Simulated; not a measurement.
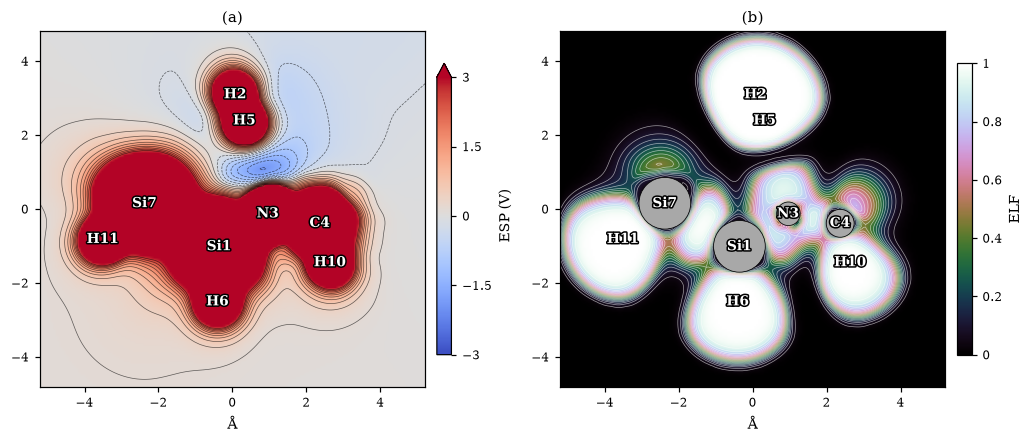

Figure 1: CH7NSi2···H2. (a) electrostatic potential; (b) electron localisation function on the plane of atoms N3, C4 and H10. Grey discs cover the atomic cores in the ELF map.

The product side of a reaction path; geometry: PBE0-D4/def2-TZVP.

These are results of an electronic-structure code, RKS PBE0-D4/def2-TZVPP, not measurements.

Input

```
crystal:
  periodic: [false, false, false]
  atoms:
    - {symbol: Si, position_ang: [-0.316715, -1.011962, 0.546018]}
    - {symbol: H, position_ang: [0.799878, 1.929798, -2.122066]}
    - {symbol: N, position_ang: [-0.044802, 0.535323, 0.795405]}
    - {symbol: C, position_ang: [-0.089930, 1.416061, 1.913758]}
    - {symbol: H, position_ang: [0.616201, 1.663737, -1.444946]}
    - {symbol: H, position_ang: [-0.736002, -1.996588, 1.598344]}
    - {symbol: Si, position_ang: [-0.030579, -1.775652, -1.636102]}
    - {symbol: H, position_ang: [0.888387, 1.891622, 2.054000]}
    - {symbol: H, position_ang: [-0.794637, 2.233137, 1.716873]}
    - {symbol: H, position_ang: [-0.375842, 0.948418, 2.866421]}
    - {symbol: H, position_ang: [-0.310513, -3.236012, -1.676924]}
    - {symbol: H, position_ang: [-0.972134, -1.068584, -2.539845]}
    - {symbol: H, position_ang: [1.366986, -1.529202, -2.070834]}
basis:
  gaussian: {orbitals: def2-TZVPP}
hamiltonian: {xc: pbe0, dispersion: d4}
output: {orbitals: {seedname: orbitals}}
```

Command:

```sh
dft run in.yaml --threads 4 --pin off --events-out ev --progress --plain --max-ram 9574MiB
```

**What do the fields say about this system?**

The section cuts through Si, H, N and C sites. N3···H5 (2.59 Å): the ELF dips to about 0.05 between them: a weak contact between the two molecules. C–N (1.42 Å): the ELF peaks at about 0.90 between the atoms, as expected for a shared electron pair. Si–N (1.59 Å): the ELF peaks at about 0.85 between the atoms, as expected for a polar covalent bond. Si–Si (2.33 Å): the ELF peaks at about 1 between the atoms, as expected for localised, covalent bonding. H–H (0.75 Å): the ELF peaks at about 1 between the atoms. The ELF also peaks beside N3, away from the bonds: lone-pair regions. Outside the dense part of the complex the potential is most negative (−1.9 V) near N3.

Cost: the PBE0-D4/def2-TZVPP run behind this (13 atoms in its input) needed 5 s of wall time on 4 threads of Intel Xeon at 2.5 GHz. The host was shared with other jobs. The program was a development build.
